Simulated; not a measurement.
Geometry relaxation, with input and output: KF₅ (part 1 of 2)

- system: KF₅ (P1, 6 atoms in the cell)
- method: DFT PBE, scalar-relativistic, plane waves, PAW

The structure was built on a prototype by a generator; it need not be a known phase. The run did not end well. It belongs to a series of runs on one base structure; here: CaCu5 type (P6/mmm, No. 191); cell x1, atoms moved at random (sigma 0.15 Å) and cell strained at random (1.5 %), then relaxed without symmetry. Figures and captions count atoms from 1; the log counts them from 0 in places.

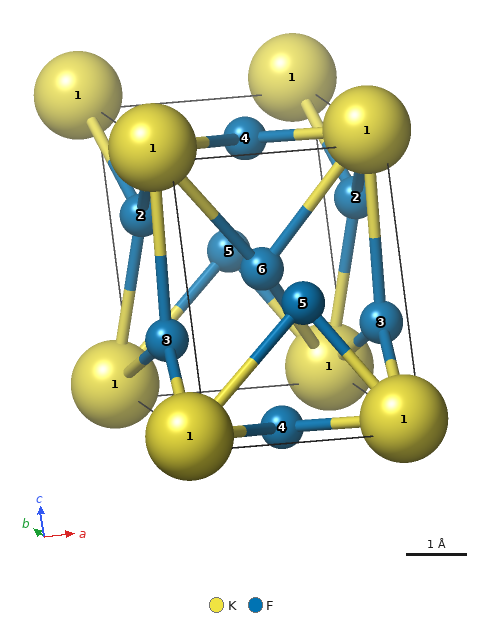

The input geometry (ball-and-stick view of the cell of the calculation, set on other vectors, seen slightly off an axis; atoms are numbered from 1 in the order of the input).

The input:
```yaml
crystal:
  lattice:
    - [0.0433814087, 0.0608985452, 3.7559036385]
    - [5.0614226507, -0.0072998527, 0.058701893]
    - [-2.5370331833, 4.5109303799, 0.0420141743]
  atoms:
    - { symbol: K, position: [-0.062452315, 0.0867992089, 0.0428790359] }
    - { symbol: F, position: [0.0293436453, 0.325803543, 0.6969546043], spin: 0.87 }
    - { symbol: F, position: [0.0069160783, 0.7211225484, 0.3047056811], spin: 0.87 }
    - { symbol: F, position: [0.5060859743, 0.4404731999, -0.0393023173], spin: 0.89 }
    - { symbol: F, position: [0.5222392253, 0.4623643289, 0.4796164424], spin: 0.89 }
    - { symbol: F, position: [0.4978673918, 0.9634371709, 0.5151465535], spin: 0.89 }
basis:
  ecutwfc: 420
kpoints:
  mp_grid: { grid: [6, 6, 6] }
hamiltonian:
  xc: pbe
scf:
  occupations: { method: gaussian, width: 0.1 }
output:
  forces: true
  stress: true
  eigenvalues: true
  populations: true
magnetization:
  spin_polarized: true
relax:
  adjacent_minimum: "off"
  f_tol: 0.015
  max_steps: 120
  cell: { stress_tol: 0.15 }
```

Launched with:
```bash
dft run input.yaml --threads 1 --pin off --max-ram 2560MiB --backend cpu --events-out ev --progress --plain --runs-dir out
```

Output:
```
Engine: dft, x86_64-unknown-linux-gnu
Pseudopotentials: kind: paw
Pseudopotential: K, paw, valence charge 9, recommended cutoff 420 eV (normal), K.paw
Pseudopotential: F, paw, valence charge 7, recommended cutoff 420 eV (normal), F.paw
Functional definition: PBE
  parameter kappa = 0.804
  parameter beta = 0.06672455060314922
  exchange = pbe_x(kappa = kappa, mu = beta*pi^2/3)
  correlation = pbe_c(beta = beta)
Crystal: 6 atoms, lattice volume = 85.651 Å³
Basis set: ecut = 420 eV, 1683 PW (Γ), exchange–correlation on 54×72×72 points (8 copies of the dense FFT grid, shifted against one another)
Bands: 31, of which v1, the nominal top of the filled ones, is band 22 counted from 1 (21 counted from 0)
Symmetry: 1 space group operations
Space group: P1 (ITA 1), of the structure as read, at distance tolerance 4.4e-5 Å
Magnetic group: BNS 1.1 (UNI 1), of the structure as read, at distance tolerance 4.4e-5 Å
k-points: 112 of 216 (time reversal used)
Non-local potential: K, projectors of the file, l = 0: 3, l = 1: 2, l = 2: 2
Non-local potential: F, projectors of the file, l = 0: 2, l = 1: 2, l = 2: 1
PAW form: soft (Blöchl's): semilocal exchange-correlation on the pseudo side does not see the compensation charge
PAW one-centre angular grid: K, 110 points (default); XC on 64 Gauss nodes
PAW one-centre angular grid: F, 110 points (default); XC on 64 Gauss nodes
Initial density: superposition of atomic densities (chi_scale 0.1, normalization cell, long waves kept (reshape's long-wave potential 0.02 eV rms))
Starting moments: Σ|m| = 4.41 μB on 5 of 6 sites
Initial wavefunctions: pseudopotential atomic-orbital guess
Functional: x = pbe(κ = 0.804, μ = 0.2195149727645171), c = pbe(β = 0.06672455060314922)
SCF iter   1: F=—  HF=-5573.979517 eV  |F-HF|=—  |Δ(HF+E_count)|=         —  Δρ=8.67e-2 (↑4.28e-2 ↓8.67e-2)  dr2=1.32e1  dr2_m=1.17e0  M=3.901 μB ∫|m|=4.062 μB  β_m=0.30  ethr=3.10e-3  ⟨swp⟩=9.4  Hψ=37218  notcnv=0
preconditioner: auto → Kerker (q_TF=auto, 2.442 Å⁻¹)  [metal: Δε(μ)=0.006 eV  Ē_g=13.946 eV  σ=0.100 eV  W_gap=0.04  n_scr=24 (ndim 8)  ℏωp=26.0 eV  f_vac=0.080  D(μ)=3.07/eV (n_scr^D=26)]
spin=Collinear: Kerker preconditioning applied to the charge; magnetization (m = ρ↑ − ρ↓) channel mixes plain (no charge-response kernel on spin).
SCF iter   2: F=—  HF=-5572.094787 eV  |F-HF|=—  |Δ(HF+E_count)|=    1.88e0  Δρ=6.12e-2 (↑2.79e-2 ↓6.12e-2)  dr2=6.56e0  dr2_m=5.83e-1  M=4.000 μB ∫|m|=4.125 μB  β_m=0.30  ethr=3.10e-3  ⟨swp⟩=2.5  Hψ=14698  notcnv=0  defer=256
SCF iter   3: F=—  HF=-5571.204466 eV  |F-HF|=—  |Δ(HF+E_count)|=   8.90e-1  Δρ=4.50e-2 (↑1.96e-2 ↓4.50e-2)  dr2=4.24e0  dr2_m=3.74e-1  M=4.000 μB ∫|m|=4.118 μB  β_m=0.30  ethr=3.10e-3  ⟨swp⟩=3.0  Hψ=12954  notcnv=0  defer=256
SCF iter   4: F=—  HF=-5569.787692 eV  |F-HF|=—  |Δ(HF+E_count)|=    1.42e0  Δρ=2.15e-2 (↑2.15e-2 ↓2.00e-2)  dr2=1.17e0  dr2_m=1.71e-1  M=4.000 μB ∫|m|=4.092 μB  β_m=0.30  ethr=3.10e-3  ⟨swp⟩=3.1  Hψ=16463  notcnv=0  defer=294
SCF iter   5: F=—  HF=-5569.493111 eV  |F-HF|=—  |Δ(HF+E_count)|=   2.95e-1  Δρ=1.79e-2 (↑1.79e-2 ↓1.52e-2)  dr2=6.64e-1  dr2_m=1.07e-1  M=4.000 μB ∫|m|=4.090 μB  β_m=0.30  ethr=2.66e-3  ⟨swp⟩=2.8  Hψ=9084  notcnv=0  defer=304
SCF iter   6: F=—  HF=-5569.271252 eV  |F-HF|=—  |Δ(HF+E_count)|=   2.22e-1  Δρ=1.33e-2 (↑1.33e-2 ↓9.76e-3)  dr2=2.48e-1  dr2_m=4.97e-2  M=4.000 μB ∫|m|=4.087 μB  β_m=0.30  ethr=1.51e-3  ⟨swp⟩=3.2  Hψ=12826  notcnv=0  defer=304
SCF iter   7: F=—  HF=-5569.232825 eV  |F-HF|=—  |Δ(HF+E_count)|=   3.84e-2  Δρ=9.10e-3 (↑9.10e-3 ↓7.73e-3)  dr2=1.14e-1  dr2_m=2.87e-2  M=4.000 μB ∫|m|=4.087 μB  β_m=0.30  ethr=5.63e-4  ⟨swp⟩=2.1  Hψ=9254  notcnv=0  defer=299
SCF iter   8: F=—  HF=-5569.223723 eV  |F-HF|=—  |Δ(HF+E_count)|=   9.10e-3  Δρ=5.73e-3 (↑4.78e-3 ↓5.73e-3)  dr2=2.34e-2  dr2_m=1.62e-2  M=4.000 μB ∫|m|=4.087 μB  β_m=0.30  ethr=2.59e-4  ⟨swp⟩=2.5  Hψ=9742  notcnv=0  defer=299
Mixer restart at iter 8: flushing history
spin-set hold released at iteration 8 (site moments contracting): the magnetisation degrees of freedom join the quasi-Newton model from the next iteration; the mixer history was flushed
SCF iter   9: F=—  HF=-5569.232555 eV  |F-HF|=—  |Δ(HF+E_count)|=   8.83e-3  Δρ=5.20e-3 (↑3.53e-3 ↓5.20e-3)  dr2=1.83e-2  dr2_m=1.20e-2  M=4.000 μB ∫|m|=4.088 μB  β_m=0.65  ethr=5.31e-5  ⟨swp⟩=2.0  Hψ=7186  notcnv=0  defer=299
SCF iter  10: F=—  HF=-5569.244224 eV  |F-HF|=—  |Δ(HF+E_count)|=   1.17e-2  Δρ=3.89e-3 (↑1.88e-3 ↓3.89e-3)  dr2=1.52e-2  dr2_m=3.85e-3  M=4.000 μB ∫|m|=4.090 μB  β_m=0.82  ethr=4.15e-5  ⟨swp⟩=2.5  Hψ=10035  notcnv=0  defer=300
SCF iter  11: F=—  HF=-5569.247549 eV  |F-HF|=—  |Δ(HF+E_count)|=   3.33e-3  Δρ=3.91e-3 (↑8.25e-4 ↓3.91e-3)  dr2=1.79e-2  dr2_m=2.40e-3  M=4.000 μB ∫|m|=4.091 μB  β_m=0.69  ethr=3.45e-5  ⟨swp⟩=2.5  Hψ=12179  notcnv=0  defer=302
SCF iter  12: F=—  HF=-5569.246486 eV  |F-HF|=—  |Δ(HF+E_count)|=   1.06e-3  Δρ=2.64e-3 (↑6.14e-4 ↓2.64e-3)  dr2=8.00e-3  dr2_m=1.20e-3  M=4.000 μB ∫|m|=4.091 μB  β_m=0.62  ethr=3.45e-5  ⟨swp⟩=1.6  Hψ=8868  notcnv=0  defer=302
SCF iter  13: F=—  HF=-5569.245886 eV  |F-HF|=—  |Δ(HF+E_count)|=   6.01e-4  Δρ=1.33e-3 (↑3.93e-4 ↓1.33e-3)  dr2=2.70e-3  dr2_m=2.69e-4  M=4.000 μB ∫|m|=4.091 μB  β_m=0.58  ethr=1.82e-5  ⟨swp⟩=1.0  Hψ=6768  notcnv=0  defer=302
SCF iter  14: F=—  HF=-5569.245612 eV  |F-HF|=—  |Δ(HF+E_count)|=   2.74e-4  Δρ=7.06e-4 (↑2.31e-4 ↓7.06e-4)  dr2=8.89e-4  dr2_m=8.74e-5  M=4.000 μB ∫|m|=4.090 μB  β_m=0.61  ethr=6.13e-6  ⟨swp⟩=1.0  Hψ=6627  notcnv=0  defer=302
SCF iter  15: F=—  HF=-5569.245485 eV  |F-HF|=—  |Δ(HF+E_count)|=   1.27e-4  Δρ=3.40e-4 (↑1.19e-4 ↓3.40e-4)  dr2=2.57e-4  dr2_m=1.82e-5  M=4.000 μB ∫|m|=4.090 μB  β_m=0.74  ethr=2.02e-6  ⟨swp⟩=1.0  Hψ=6654  notcnv=0  defer=302
SCF iter  16: F=—  HF=-5569.245490 eV  |F-HF|=—  |Δ(HF+E_count)|=   5.01e-6  Δρ=8.30e-4 (↑1.23e-4 ↓8.30e-4)  dr2=6.47e-4  dr2_m=1.11e-4  M=4.000 μB ∫|m|=4.090 μB  β_m=0.50  ethr=5.84e-7  ⟨swp⟩=2.5  Hψ=10412  notcnv=0  defer=302  recentre
SCF iter  17: F=—  HF=-5569.245429 eV  |F-HF|=—  |Δ(HF+E_count)|=   6.02e-5  Δρ=1.40e-4 (↑4.54e-5 ↓1.40e-4)  dr2=2.30e-5  dr2_m=3.64e-6  M=4.000 μB ∫|m|=4.090 μB  β_m=0.55  ethr=5.84e-7  ⟨swp⟩=2.2  Hψ=9830  notcnv=0  defer=302
SCF iter  18: F=—  HF=-5569.245412 eV  |F-HF|=—  |Δ(HF+E_count)|=   1.75e-5  Δρ=1.20e-4 (↑3.19e-5 ↓1.20e-4)  dr2=1.60e-5  dr2_m=2.14e-6  M=4.000 μB ∫|m|=4.090 μB  β_m=0.47  ethr=5.23e-8  ⟨swp⟩=2.5  Hψ=10812  notcnv=0  defer=302
SCF iter  19: F=—  HF=-5569.245411 eV  |F-HF|=—  |Δ(HF+E_count)|=   1.26e-6  Δρ=3.96e-5 (↑1.63e-5 ↓3.96e-5)  dr2=1.17e-6  dr2_m=3.05e-7  M=4.000 μB ∫|m|=4.090 μB  β_m=0.73  ethr=3.63e-8  ⟨swp⟩=1.0  Hψ=6591  notcnv=0  defer=302
SCF iter  20: F=—  HF=-5569.245411 eV  |F-HF|=—  |Δ(HF+E_count)|=   4.05e-7  Δρ=2.63e-5 (↑6.78e-6 ↓2.63e-5)  dr2=5.76e-7  dr2_m=1.14e-7  M=4.000 μB ∫|m|=4.090 μB  β_m=0.81  ethr=2.66e-9  ⟨swp⟩=2.0  Hψ=10373  notcnv=0  defer=302
SCF iter  21: F=—  HF=-5569.245411 eV  |F-HF|=—  |Δ(HF+E_count)|=   1.32e-7  Δρ=4.01e-5 (↑5.35e-6 ↓4.01e-5)  dr2=1.62e-6  dr2_m=2.67e-7  M=4.000 μB ∫|m|=4.090 μB  β_m=0.57  ethr=1.31e-9  ⟨swp⟩=2.5  Hψ=10360  notcnv=0  defer=302  recentre
SCF iter  22: F=—  HF=-5569.245411 eV  |F-HF|=—  |Δ(HF+E_count)|=   9.02e-8  Δρ=1.06e-5 (↑1.87e-6 ↓1.06e-5)  dr2=1.11e-7  dr2_m=1.92e-8  M=4.000 μB ∫|m|=4.090 μB  β_m=0.49  ethr=1.31e-9  ⟨swp⟩=2.0  Hψ=9101  notcnv=0  defer=302
iter 23 did not close the SCF: its close was put off until two iterations running show no level that it waits for move by more than its bar (scf_convergence_deferred on its scf_iter line)
SCF iter  23: F=-5569.245411 eV  HF=-5569.245411 eV  |F-HF|=8.05e-10  |Δ(HF+E_count)|=   6.60e-9  Δρ=1.92e-6 (↑1.37e-6 ↓1.92e-6)  dr2=1.06e-8  dr2_m=6.20e-10  M=4.000 μB ∫|m|=4.090 μB  β_m=0.69  ethr=2.27e-10  ⟨swp⟩=9.7  Hψ=25186  notcnv=0
iter 24 did not close the SCF: its close was put off until two iterations running show no level that it waits for move by more than its bar (scf_convergence_deferred on its scf_iter line)
SCF iter  24: F=-5569.245411 eV  HF=-5569.245411 eV  |F-HF|=5.94e-9  |Δ(HF+E_count)|=   3.18e-9  Δρ=2.76e-6 (↑6.51e-7 ↓2.76e-6)  dr2=9.04e-9  dr2_m=1.17e-9  M=4.000 μB ∫|m|=4.090 μB  β_m=0.60  ethr=2.41e-11  ⟨swp⟩=1.0  Hψ=17702  notcnv=0
SCF iter  25: F=-5569.245411 eV  HF=-5569.245411 eV  |F-HF|=5.20e-9  |Δ(HF+E_count)|=  1.78e-10  Δρ=2.59e-6 (↑4.70e-7 ↓2.59e-6)  dr2=7.04e-9  dr2_m=1.10e-9  M=4.000 μB ∫|m|=4.090 μB  ethr=2.05e-11  ⟨swp⟩=1.0  Hψ=17671  notcnv=0
SCF 1 converged in 25 iterations: F = -5569.245411 eV  dr2 = 7.04e-9
  greatest PAW one-centre occupation: 0.987 electrons in one spin orbital (limit 2), on the K atom at site 0 (counted from 0), in its partial waves of l = 0
relax step   1: F+E_penalty+E_count = -5569.24541099 eV  Δ(F+E_penalty+E_count) = +0.000e0 eV  max|allowed force component| = 5.311e-1 eV/Å  Δτ_max = 0.0000 Å  P = +1.314 GPa  Ω = 85.651 Å³  (25 SCF iters, dr2 threshold 1.00e-7 eV, accepted)
Crystal: 6 atoms, lattice volume = 86.076 Å³
Basis set: ecut = 420 eV, 1689 PW (Γ), exchange–correlation on 54×72×72 points (8 copies of the dense FFT grid, shifted against one another)
Initial density: handed on by an earlier stage of this run
Starting moments: Σ|m| = 4.41 μB on 5 of 6 sites; this step starts from the density that it was given
Initial wavefunctions: those handed on with the density
iter 1 solved again at ethr=1.25e-3 eV; its pass at ethr=3.10e-3 eV (dr2=5.52e-1 eV) is discarded
SCF iter   1: F=—  HF=-5569.389909 eV  |F-HF|=—  |Δ(HF+E_count)|=         —  Δρ=3.31e-2 (↑8.71e-3 ↓3.31e-2)  dr2=6.09e-1  dr2_m=2.34e-1  M=4.000 μB ∫|m|=4.101 μB  β_m=0.30  ethr=1.25e-3  ⟨swp⟩=1.0  Hψ=34280  notcnv=0
preconditioner: auto → Kerker (q_TF=auto, 2.440 Å⁻¹)  [metal: Δε(μ)=0.010 eV  Ē_g=17.629 eV  σ=0.100 eV  W_gap=0.06  n_scr=24 (ndim 8)  ℏωp=26.5 eV  f_vac=0.102  D(μ)=2.09/eV (n_scr^D=8)]
spin=Collinear: Kerker preconditioning applied to the charge; magnetization (m = ρ↑ − ρ↓) channel mixes plain (no charge-response kernel on spin).
SCF iter   2: F=—  HF=-5569.401545 eV  |F-HF|=—  |Δ(HF+E_count)|=   1.16e-2  Δρ=2.26e-2 (↑6.50e-3 ↓2.26e-2)  dr2=2.57e-1  dr2_m=1.11e-1  M=4.000 μB ∫|m|=4.098 μB  β_m=0.43  ethr=1.25e-3  ⟨swp⟩=2.0  Hψ=8871  notcnv=0
SCF iter   3: F=—  HF=-5569.418377 eV  |F-HF|=—  |Δ(HF+E_count)|=   1.68e-2  Δρ=1.60e-2 (↑4.05e-3 ↓1.60e-2)  dr2=2.06e-1  dr2_m=5.48e-2  M=4.000 μB ∫|m|=4.096 μB  β_m=0.55  ethr=5.83e-4  ⟨swp⟩=2.0  Hψ=8958  notcnv=0  defer=9
SCF iter   4: F=—  HF=-5569.418913 eV  |F-HF|=—  |Δ(HF+E_count)|=   5.36e-4  Δρ=8.44e-3 (↑2.11e-3 ↓8.44e-3)  dr2=8.26e-2  dr2_m=1.11e-2  M=4.000 μB ∫|m|=4.094 μB  β_m=0.44  ethr=4.68e-4  ⟨swp⟩=2.8  Hψ=12933  notcnv=0  defer=170
SCF iter   5: F=—  HF=-5569.411431 eV  |F-HF|=—  |Δ(HF+E_count)|=   7.48e-3  Δρ=2.46e-3 (↑1.45e-3 ↓2.46e-3)  dr2=1.19e-2  dr2_m=9.20e-4  M=4.000 μB ∫|m|=4.094 μB  β_m=0.71  ethr=1.88e-4  ⟨swp⟩=1.1  Hψ=7619  notcnv=0  defer=170
SCF iter   6: F=—  HF=-5569.412647 eV  |F-HF|=—  |Δ(HF+E_count)|=   1.22e-3  Δρ=5.48e-3 (↑1.02e-3 ↓5.48e-3)  dr2=3.34e-2  dr2_m=4.58e-3  M=4.000 μB ∫|m|=4.094 μB  β_m=0.51  ethr=2.71e-5  ⟨swp⟩=2.4  Hψ=10569  notcnv=0  defer=171  recentre
SCF iter   7: F=—  HF=-5569.409659 eV  |F-HF|=—  |Δ(HF+E_count)|=   2.99e-3  Δρ=7.50e-4 (↑4.67e-4 ↓7.50e-4)  dr2=1.45e-3  dr2_m=1.11e-4  M=4.000 μB ∫|m|=4.094 μB  β_m=0.71  ethr=2.71e-5  ⟨swp⟩=2.1  Hψ=9183  notcnv=0  defer=171
SCF iter   8: F=—  HF=-5569.409973 eV  |F-HF|=—  |Δ(HF+E_count)|=   3.13e-4  Δρ=8.64e-4 (↑2.45e-4 ↓8.64e-4)  dr2=9.01e-4  dr2_m=1.11e-4  M=4.000 μB ∫|m|=4.094 μB  β_m=0.65  ethr=3.29e-6  ⟨swp⟩=2.7  Hψ=10159  notcnv=0  defer=172
SCF iter   9: F=—  HF=-5569.409988 eV  |F-HF|=—  |Δ(HF+E_count)|=   1.50e-5  Δρ=8.08e-4 (↑1.79e-4 ↓8.08e-4)  dr2=6.58e-4  dr2_m=1.05e-4  M=4.000 μB ∫|m|=4.094 μB  β_m=0.52  ethr=2.05e-6  ⟨swp⟩=2.1  Hψ=9213  notcnv=0  defer=172
SCF iter  10: F=—  HF=-5569.409973 eV  |F-HF|=—  |Δ(HF+E_count)|=   1.46e-5  Δρ=3.14e-4 (↑8.43e-5 ↓3.14e-4)  dr2=1.14e-4  dr2_m=1.63e-5  M=4.000 μB ∫|m|=4.094 μB  β_m=0.76  ethr=1.49e-6  ⟨swp⟩=1.0  Hψ=6450  notcnv=0  defer=172
SCF iter  11: F=—  HF=-5569.410235 eV  |F-HF|=—  |Δ(HF+E_count)|=   2.62e-4  Δρ=1.20e-4 (↑3.92e-5 ↓1.20e-4)  dr2=2.24e-5  dr2_m=2.02e-6  M=4.000 μB ∫|m|=4.094 μB  β_m=0.74  ethr=2.59e-7  ⟨swp⟩=2.0  Hψ=9895  notcnv=0  defer=172
SCF iter  12: F=—  HF=-5569.410236 eV  |F-HF|=—  |Δ(HF+E_count)|=   1.13e-6  Δρ=2.39e-5 (↑1.14e-5 ↓2.39e-5)  dr2=1.40e-6  dr2_m=9.43e-8  M=4.000 μB ∫|m|=4.094 μB  β_m=0.87  ethr=5.10e-8  ⟨swp⟩=1.5  Hψ=7939  notcnv=0  defer=172
SCF iter  13: F=—  HF=-5569.410237 eV  |F-HF|=—  |Δ(HF+E_count)|=   4.20e-7  Δρ=3.29e-5 (↑6.68e-6 ↓3.29e-5)  dr2=1.26e-6  dr2_m=1.75e-7  M=4.000 μB ∫|m|=4.094 μB  β_m=0.83  ethr=1.36e-9  ⟨swp⟩=7.4  Hψ=24657  notcnv=0
SCF iter  14: F=—  HF=-5569.410237 eV  |F-HF|=—  |Δ(HF+E_count)|=   1.67e-7  Δρ=5.28e-5 (↑6.89e-6 ↓5.28e-5)  dr2=2.59e-6  dr2_m=4.60e-7  M=4.000 μB ∫|m|=4.094 μB  β_m=0.54  ethr=2.87e-9  ⟨swp⟩=2.4  Hψ=9832  notcnv=0
SCF iter  15: F=-5569.410237 eV  HF=-5569.410237 eV  |F-HF|=1.12e-8  |Δ(HF+E_count)|=   2.14e-7  Δρ=4.20e-6 (↑3.07e-6 ↓4.20e-6)  dr2=5.37e-8  dr2_m=2.27e-9  M=4.000 μB ∫|m|=4.094 μB  ethr=1.36e-9  ⟨swp⟩=2.8  Hψ=21350  notcnv=0
SCF 2 converged in 15 iterations: F = -5569.410237 eV  dr2 = 5.37e-8
[... from here on the iterations of each SCF are left out, up to the last one ...]
relax step   2: F+E_penalty+E_count = -5569.41023671 eV  Δ(F+E_penalty+E_count) = -1.648e-1 eV  max|allowed force component| = 2.799e-1 eV/Å  Δτ_max = 0.1875 Å  P = +0.026 GPa  Ω = 86.076 Å³  energy of the carried Pulay correction = -2.102e-3 eV  (15 SCF iters, dr2 threshold 6.00e-7 eV, accepted)
Crystal: 6 atoms, lattice volume = 85.368 Å³
Basis set: ecut = 420 eV, 1679 PW (Γ), exchange–correlation on 54×72×72 points (8 copies of the dense FFT grid, shifted against one another)
preconditioner: auto → Kerker (q_TF=auto, 2.443 Å⁻¹)  [metal: Δε(μ)=0.014 eV  Ē_g=17.677 eV  σ=0.100 eV  W_gap=0.08  n_scr=22 (ndim 8)  ℏωp=26.7 eV  f_vac=0.083  D(μ)=2.38/eV (n_scr^D=20)]
spin=Collinear: Kerker preconditioning applied to the charge; magnetization (m = ρ↑ − ρ↓) channel mixes plain (no charge-response kernel on spin).
SCF 3 converged in 16 iterations: F = -5569.510456 eV  dr2 = 9.63e-8
relax step   3: F+E_penalty+E_count = -5569.51045648 eV  Δ(F+E_penalty+E_count) = -1.002e-1 eV  max|allowed force component| = 1.098e-1 eV/Å  Δτ_max = 0.1950 Å  P = +0.292 GPa  Ω = 85.368 Å³  energy of the carried Pulay correction = +1.406e-3 eV  (16 SCF iters, dr2 threshold 6.00e-7 eV, accepted)
Crystal: 6 atoms, lattice volume = 85.871 Å³
Basis set: ecut = 420 eV, 1687 PW (Γ), exchange–correlation on 54×72×72 points (8 copies of the dense FFT grid, shifted against one another)
preconditioner: auto → Kerker (q_TF=auto, 2.441 Å⁻¹)  [metal: Δε(μ)=0.005 eV  Ē_g=17.727 eV  σ=0.100 eV  W_gap=0.03  n_scr=22 (ndim 8)  ℏωp=26.6 eV  f_vac=0.083  D(μ)=2.49/eV (n_scr^D=20)]
spin=Collinear: Kerker preconditioning applied to the charge; magnetization (m = ρ↑ − ρ↓) channel mixes plain (no charge-response kernel on spin).
SCF 4 converged in 12 iterations: F = -5569.534514 eV  dr2 = 2.53e-7
relax step   4: F+E_penalty+E_count = -5569.53451417 eV  Δ(F+E_penalty+E_count) = -2.406e-2 eV  max|allowed force component| = 1.075e-1 eV/Å  Δτ_max = 0.1054 Å  P = +0.212 GPa  Ω = 85.871 Å³  energy of the carried Pulay correction = -1.092e-3 eV  (12 SCF iters, dr2 threshold 6.00e-7 eV, accepted)
```

The PBE cell relaxation behind this (6 atoms in its input) was stopped at its time limit after 9.3 min of wall time on one thread of Intel Xeon Platinum 8259CL (Skylake/Cascade Lake), with a peak memory of 0.69 GiB. The host was shared with other jobs. The program was a development build.
